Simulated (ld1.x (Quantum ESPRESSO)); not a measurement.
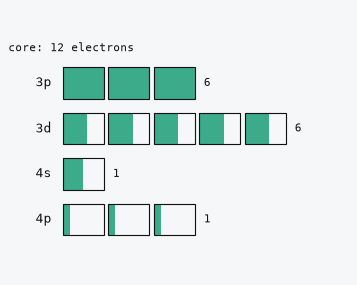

*The valence shells of the reference configuration: a box for each of the 2l + 1 orbitals, shaded by the share of the shell that is filled, with the electron count at the right.*

Run report: Fe, pseudopotential generation (part 1 of 2)

Iron (Fe, Z = 26), core [Ne] 3s2, reference valence 3p6 3d6 4s1 4p1, valence charge 14. Computed at this level: TM potential, PBE, scalar-relativistic, made with ld1.x (Quantum ESPRESSO) 7.5.

Input file:
```
 &input
   title='Fe', zed=26., rel=1, dft='PBE', iswitch=3,
   config='[Ar] 3d6 4s1 4p1',
   nld=3, rlderiv=2.85, eminld=-7.0, emaxld=5.0, deld=0.02
 /
 &inputp
   pseudotype=2, tm=.true., lloc=1,
   nlcc=.false.,
   file_pseudopw='Fe.UPF', file_wfcaegen='ae.wfc', file_wfcncgen='nc.wfc', file_beta='beta', file_chi='chi'
 /
3
4S  1  0   1.00   0.00  2.60  2.60  0.0
3D  3  2   6.00   0.00  1.15  1.15  0.0
3P  2  1   6.00   0.00  1.25  1.25  0.0
 &test
   configts(1)='3p6 3d6 4s1 4p1'
 /
```

Input of the test run:
```
 &input
   title='Fe', zed=26., rel=1, dft='PBE', iswitch=2,
   config='[Ar] 3d6 4s1 4p1'
 /
 &test
   file_pseudo='Fe.UPF', nconf=8,
   configts(1)='3p6 3d6 4s1 4p1',
   configts(2)='3p6 3d6 4s2 4p0',
   configts(3)='3p6 3d6 4s1 4p0',
   configts(4)='3p6 3d6 4s0 4p0',
   configts(5)='3p6 3d6 4s1.5 4p0',
   configts(6)='3p6 3d7 4s1 4p0',
   configts(7)='3p6 3d5 4s2 4p1',
   configts(8)='3p6 3d7 4s0 4p0'
 /
```

Launched with:
```bash
ld1.x < Fe.in > Fe.out
```

The program's output:
```
     Program LD1 v.7.5
     --------------------------- All-electron run ----------------------------

     Fe
     scalar relativistic calculation

     atomic number is 26.00
     dft =PBE   lsd =0 sic =0 latt =0  beta=0.20 tr2=1.0E-14
     Exchange-correlation= PBE
                           (   1   4   3   4   0   0   0)
     mesh =1191 r(mesh) = 101.18024 a.u. xmin = -7.00 dx = 0.01250
     1 Ry =  13.60569312 eV, c = 137.03599908

     n l     nl                  e(Ry)          e(Ha)          e(eV)
     1 0     1S 1( 2.00)      -514.5401      -257.2701     -7000.6747
     2 0     2S 1( 2.00)       -60.3703       -30.1852      -821.3804
     2 1     2P 1( 6.00)       -51.4574       -25.7287      -700.1136
     3 0     3S 1( 2.00)        -7.0381        -3.5191       -95.7587
     3 1     3P 1( 6.00)        -4.5414        -2.2707       -61.7885
     3 2     3D 1( 6.00)        -0.6754        -0.3377        -9.1890
     4 0     4S 1( 1.00)        -0.4674        -0.2337        -6.3600
     4 1     4P 1( 1.00)        -0.1559        -0.0779        -2.1205

     final scf error:  8.3E-15 reached in  32 iterations

     Etot =   -2544.600603 Ry,   -1272.300302 Ha,  -34621.054926 eV

     Ekin =    2575.037770 Ry,    1287.518885 Ha,   35035.173673 eV
     Encl =   -6081.703168 Ry,   -3040.851584 Ha,  -82745.786963 eV
     Eh   =    1073.049374 Ry,     536.524687 Ha,   14599.580487 eV
     Exc  =    -110.984579 Ry,     -55.492289 Ha,   -1510.022122 eV

     normalization and overlap integrals

     s(1S/1S) =  1.000000  <r> =   0.0585  <r2> =    0.0046  r(max) =   0.0385
     s(2S/2S) =  1.000000  <r> =   0.2669  <r2> =    0.0841  r(max) =   0.2213
     s(2P/2P) =  1.000000  <r> =   0.2355  <r2> =    0.0682  r(max) =   0.1790
     s(3S/3S) =  1.000000  <r> =   0.8108  <r2> =    0.7590  r(max) =   0.6990
     s(3P/3P) =  1.000000  <r> =   0.8578  <r2> =    0.8683  r(max) =   0.7167
     s(3D/3D) =  1.000000  <r> =   1.1259  <r2> =    1.7012  r(max) =   0.7078
     s(4S/4S) =  1.000000  <r> =   2.9062  <r2> =    9.8086  r(max) =   2.3500
     s(4P/4P) =  1.000000  <r> =   4.1568  <r2> =   20.6476  r(max) =   3.1721

     ------------------------ End of All-electron run ------------------------

     --------------------- Generating NC pseudopotential ---------------------

      Generating local pot.: lloc=1, matching radius rcloc =   1.2500

      Wfc   4S  rcut= 2.630  Using Troullier-Martins method

      Wfc   3D  rcut= 1.152  Using Troullier-Martins method

     ------------------- End of pseudopotential generation -------------------

     --------------------------- All-electron run ----------------------------

     Fe
     scalar relativistic calculation

     atomic number is 26.00
     dft =PBE   lsd =0 sic =0 latt =0  beta=0.20 tr2=1.0E-14
     Exchange-correlation= PBE
                           (   1   4   3   4   0   0   0)
     mesh =1191 r(mesh) = 101.18024 a.u. xmin = -7.00 dx = 0.01250
     1 Ry =  13.60569312 eV, c = 137.03599908

     n l     nl                  e(Ry)          e(Ha)          e(eV)
     1 0     1S 1( 2.00)      -514.5401      -257.2701     -7000.6747
     2 0     2S 1( 2.00)       -60.3703       -30.1852      -821.3804
     2 1     2P 1( 6.00)       -51.4574       -25.7287      -700.1136
     3 0     3S 1( 2.00)        -7.0381        -3.5191       -95.7587
     3 1     3P 1( 6.00)        -4.5414        -2.2707       -61.7885
     3 2     3D 1( 6.00)        -0.6754        -0.3377        -9.1890
     4 0     4S 1( 1.00)        -0.4674        -0.2337        -6.3600
     4 1     4P 1( 1.00)        -0.1559        -0.0779        -2.1205

     final scf error:  8.3E-15 reached in  32 iterations

     Etot =   -2544.600603 Ry,   -1272.300302 Ha,  -34621.054926 eV

     Ekin =    2575.037770 Ry,    1287.518885 Ha,   35035.173673 eV
     Encl =   -6081.703168 Ry,   -3040.851584 Ha,  -82745.786963 eV
     Eh   =    1073.049374 Ry,     536.524687 Ha,   14599.580487 eV
     Exc  =    -110.984579 Ry,     -55.492289 Ha,   -1510.022122 eV

     normalization and overlap integrals

     s(1S/1S) =  1.000000  <r> =   0.0585  <r2> =    0.0046  r(max) =   0.0385
     s(2S/2S) =  1.000000  <r> =   0.2669  <r2> =    0.0841  r(max) =   0.2213
     s(2P/2P) =  1.000000  <r> =   0.2355  <r2> =    0.0682  r(max) =   0.1790
     s(3S/3S) =  1.000000  <r> =   0.8108  <r2> =    0.7590  r(max) =   0.6990
     s(3P/3P) =  1.000000  <r> =   0.8578  <r2> =    0.8683  r(max) =   0.7167
     s(3D/3D) =  1.000000  <r> =   1.1259  <r2> =    1.7012  r(max) =   0.7078
     s(4S/4S) =  1.000000  <r> =   2.9062  <r2> =    9.8086  r(max) =   2.3500
     s(4P/4P) =  1.000000  <r> =   4.1568  <r2> =   20.6476  r(max) =   3.1721

     ------------------------ End of All-electron run ------------------------

     Computing logarithmic derivative in   2.85243
     Message from routine run_pseudo:
     Warning: convergence not achieved
     Computing logarithmic derivative in   2.85243
     Computing the partial wave expansion
     R is outside the sphere for l=    0 j= 0.00
       no projector for channel:   1
     R is outside the sphere for l=    2 j= 0.00

     ---------------------- Testing the pseudopotential ----------------------

     Fe
     scalar relativistic calculation

     atomic number is 26.00   valence charge is 14.00
     dft =PBE   lsd =0 sic =0 latt =0  beta=0.20 tr2=1.0E-14
     mesh =1191 r(mesh) = 101.18024 xmin = -7.00 dx = 0.01250

     n l     nl             e AE (Ry)        e PS (Ry)    De AE-PS (Ry)
     2 1     3P   1( 6.00)       -4.54137       -4.54138        0.00002
     3 2     3D   1( 6.00)       -0.67538       -0.67538        0.00000
     1 0     4S   1( 1.00)       -0.46745       -0.46745        0.00000
     3 1     4P   1( 1.00)       -0.15585       -0.15737        0.00151

     eps = 5.4E-11  iter =201

     Etot =   -2544.600603 Ry,   -1272.300302 Ha,  -34621.054926 eV
     Etotps =  -177.432821 Ry,     -88.716410 Ha,   -2414.096506 eV

     Ekin =     122.709296 Ry,      61.354648 Ha,    1669.545030 eV
     Encl =    -410.782379 Ry,    -205.391189 Ha,   -5588.978984 eV
     Ehrt =     151.683457 Ry,      75.841729 Ha,    2063.758572 eV
     Ecxc =     -20.602786 Ry,     -10.301393 Ha,    -280.315189 eV
     Epseu=     -20.440409 Ry,     -10.220205 Ha,    -278.105936 eV

     ---------------------- End of pseudopotential test ----------------------
```

Output of the test run (extracts):
```
     ---------------------- Testing the pseudopotential ----------------------

     Fe
     scalar relativistic calculation

     atomic number is 26.00   valence charge is 14.00
     dft =PBE   lsd =0 sic =0 latt =0  beta=0.20 tr2=1.0E-14
     mesh =1191 r(mesh) = 101.18024 xmin = -7.00 dx = 0.01250

     n l     nl             e AE (Ry)        e PS (Ry)    De AE-PS (Ry)
     2 1     3P   1( 6.00)       -4.54137       -4.54138        0.00002
     3 2     3D   1( 6.00)       -0.67538       -0.67538        0.00000
     1 0     4S   1( 1.00)       -0.46745       -0.46745        0.00000
     3 1     4P   1( 1.00)       -0.15585       -0.15737        0.00151

     eps = 1.4E-11  iter =201

     Etot =   -2544.600603 Ry,   -1272.300302 Ha,  -34621.054926 eV
     Etotps =  -177.432821 Ry,     -88.716410 Ha,   -2414.096506 eV

     Ekin =     122.709296 Ry,      61.354648 Ha,    1669.545030 eV
     Encl =    -410.782379 Ry,    -205.391189 Ha,   -5588.978984 eV
     Ehrt =     151.683457 Ry,      75.841729 Ha,    2063.758572 eV
     Ecxc =     -20.602786 Ry,     -10.301393 Ha,    -280.315189 eV
     Epseu=     -20.440409 Ry,     -10.220205 Ha,    -278.105936 eV

     ---------------------- End of pseudopotential test ----------------------

     ---------------------- Testing the pseudopotential ----------------------

     Fe
     scalar relativistic calculation

     atomic number is 26.00   valence charge is 14.00
     dft =PBE   lsd =0 sic =0 latt =0  beta=0.20 tr2=1.0E-14
     mesh =1191 r(mesh) = 101.18024 xmin = -7.00 dx = 0.01250

     n l     nl             e AE (Ry)        e PS (Ry)    De AE-PS (Ry)
     2 1     3P   1( 6.00)       -4.41305       -4.41913        0.00607  !
     3 2     3D   1( 6.00)       -0.55159       -0.55606        0.00447
     1 0     4S   1( 2.00)       -0.38894       -0.38965        0.00071
     3 1     4P   1( 0.00)       -0.09741       -0.09968        0.00227

     eps = 8.8E-12  iter =201

     Etot =   -2544.902313 Ry,   -1272.451157 Ha,  -34625.159902 eV
     Etotps =  -177.732992 Ry,     -88.866496 Ha,   -2418.180546 eV
     dEtot_ae =      -0.301710 Ry
     dEtot_ps =      -0.300171 Ry,   Delta E=      -0.001539 Ry

     Ekin =     121.835808 Ry,      60.917904 Ha,    1657.660616 eV
     Encl =    -412.295650 Ry,    -206.147825 Ha,   -5609.568093 eV
     Ehrt =     153.309267 Ry,      76.654633 Ha,    2085.878834 eV
     Ecxc =     -20.691047 Ry,     -10.345523 Ha,    -281.516035 eV
     Epseu=     -19.891369 Ry,      -9.945685 Ha,    -270.635868 eV

     ---------------------- End of pseudopotential test ----------------------

     ---------------------- Testing the pseudopotential ----------------------

     Fe
     scalar relativistic calculation

     atomic number is 26.00   valence charge is 14.00
     dft =PBE   lsd =0 sic =0 latt =0  beta=0.20 tr2=1.0E-14
     mesh =1191 r(mesh) = 101.18024 xmin = -7.00 dx = 0.01250

     n l     nl             e AE (Ry)        e PS (Ry)    De AE-PS (Ry)
     2 1     3P   1( 6.00)       -5.04068       -5.04308        0.00240
     3 2     3D   1( 6.00)       -1.17273       -1.17505        0.00232
     1 0     4S   1( 1.00)       -0.90612       -0.90726        0.00114
     3 1     4P   1( 0.00)       -0.53939       -0.54272        0.00333

     eps = 7.6E-11  iter =201

     Etot =   -2544.260749 Ry,   -1272.130374 Ha,  -34616.430970 eV
     Etotps =  -177.090499 Ry,     -88.545249 Ha,   -2409.438980 eV
     dEtot_ae =       0.339855 Ry
     dEtot_ps =       0.342322 Ry,   Delta E=      -0.002467 Ry

     Ekin =     122.579195 Ry,      61.289598 Ha,    1667.774917 eV
     Encl =    -403.800310 Ry,    -201.900155 Ha,   -5493.983105 eV
     Ehrt =     144.970061 Ry,      72.485031 Ha,    1972.418165 eV
     Ecxc =     -20.338441 Ry,     -10.169220 Ha,    -276.718584 eV
     Epseu=     -20.501004 Ry,     -10.250502 Ha,    -278.930373 eV

     ---------------------- End of pseudopotential test ----------------------

     ---------------------- Testing the pseudopotential ----------------------

     Fe
     scalar relativistic calculation

     atomic number is 26.00   valence charge is 14.00
     dft =PBE   lsd =0 sic =0 latt =0  beta=0.20 tr2=1.0E-14
     mesh =1191 r(mesh) = 101.18024 xmin = -7.00 dx = 0.01250

     n l     nl             e AE (Ry)        e PS (Ry)    De AE-PS (Ry)
     2 1     3P   1( 6.00)       -5.77068       -5.76838       -0.00229
     3 2     3D   1( 6.00)       -1.89018       -1.88986       -0.00033
     1 0     4S   1( 0.00)       -1.48462       -1.48756        0.00293
     3 1     4P   1( 0.00)       -1.05088       -1.05538        0.00450

     eps = 7.8E-15  iter = 19

     Etot =   -2543.069838 Ry,   -1271.534919 Ha,  -34600.227810 eV
     Etotps =  -175.897654 Ry,     -87.948827 Ha,   -2393.209507 eV
     dEtot_ae =       1.530765 Ry
     dEtot_ps =       1.535166 Ry,   Delta E=      -0.004401 Ry

     Ekin =     123.594014 Ry,      61.797007 Ha,    1681.582231 eV
     Encl =    -393.958083 Ry,    -196.979041 Ha,   -5360.072775 eV
     Ehrt =     135.936791 Ry,      67.968395 Ha,    1849.514258 eV
     Ecxc =     -19.974035 Ry,      -9.987017 Ha,    -271.760590 eV
     Epseu=     -21.496342 Ry,     -10.748171 Ha,    -292.472632 eV

     ---------------------- End of pseudopotential test ----------------------

     ---------------------- Testing the pseudopotential ----------------------

     Fe
     scalar relativistic calculation

     atomic number is 26.00   valence charge is 14.00
     dft =PBE   lsd =0 sic =0 latt =0  beta=0.20 tr2=1.0E-14
     mesh =1191 r(mesh) = 101.18024 xmin = -7.00 dx = 0.01250

     n l     nl             e AE (Ry)        e PS (Ry)    De AE-PS (Ry)
     2 1     3P   1( 6.00)       -4.71262       -4.71707        0.00445
     3 2     3D   1( 6.00)       -0.84863       -0.85215        0.00352
     1 0     4S   1( 1.50)       -0.63870       -0.63953        0.00083
     3 1     4P   1( 0.00)       -0.30701       -0.30987        0.00286

     eps = 2.5E-10  iter =201

     Etot =   -2544.646255 Ry,   -1272.323128 Ha,  -34621.676053 eV
     Etotps =  -177.476527 Ry,     -88.738263 Ha,   -2414.691160 eV
     dEtot_ae =      -0.045652 Ry
     dEtot_ps =      -0.043706 Ry,   Delta E=      -0.001946 Ry

     Ekin =     122.171186 Ry,      61.085593 Ha,    1662.223660 eV
     Encl =    -408.233151 Ry,    -204.116575 Ha,   -5554.294969 eV
     Ehrt =     149.254133 Ry,      74.627067 Ha,    2030.705936 eV
     Ecxc =     -20.518479 Ry,     -10.259240 Ha,    -279.168130 eV
     Epseu=     -20.150216 Ry,     -10.075108 Ha,    -274.157658 eV

     ---------------------- End of pseudopotential test ----------------------
```

(Continued in part 2.) Outcome of the run: generated, with a ghost state.

Timing: the calculation behind this took 4.6 s on one thread (processor not recorded).
